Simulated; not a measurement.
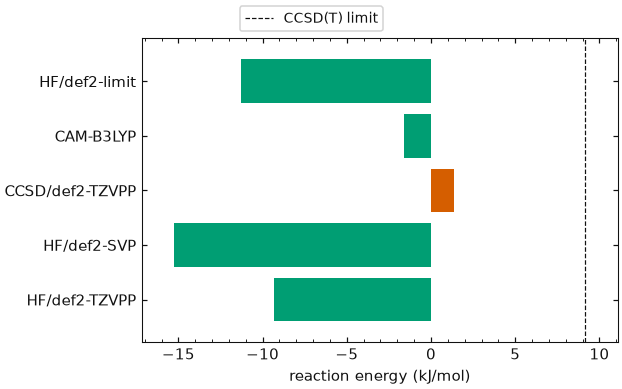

Electronic reaction energy of GeSiH₅SCl (Cl[SiH2][S][GeH3]) + CH₅FO₂Si (CO[SiH](O)F) → CH₇FGeO₂Si (CO[SiH](F)[O][GeH3]) + SiH₃SCl (S[SiH2]Cl) (SMILES in brackets) at several levels (functionals in def2-TZVPP unless a basis is named), isolated molecules at PBE0-D4 triple-zeta geometries, minima by their frequencies, no zero-point or thermal terms. The line is frozen-core CCSD(T) at the basis limit (MP2 extrapolated from triple and quadruple zeta, plus CCSD(T) less MP2 in a smaller set). The distance of CCSD/def2-TZVPP and HF/def2-SVP to the limit includes basis error. The limit lies 5.4 kJ/mol from CCSD(T)/def2-TZVPP, so the line itself is uncertain by a part of that.

Question: Which level comes closest to the line (CCSD(T) limit), and which misses most?

Answer: Closest CCSD/def2-TZVPP (1.4 kJ/mol), against 9.2 kJ/mol; farthest HF/def2-SVP (−15.2 kJ/mol).

Question: What range do the values span, the line included?

Answer: From −15.2 kJ/mol (HF/def2-SVP) to 9.2 kJ/mol (CCSD(T) limit).

Known limits of this run: no scalar relativity up to krypton; outer-core shells are correlated without core-valence functions, which makes the correlated values less sure; one conformer of each flexible molecule.
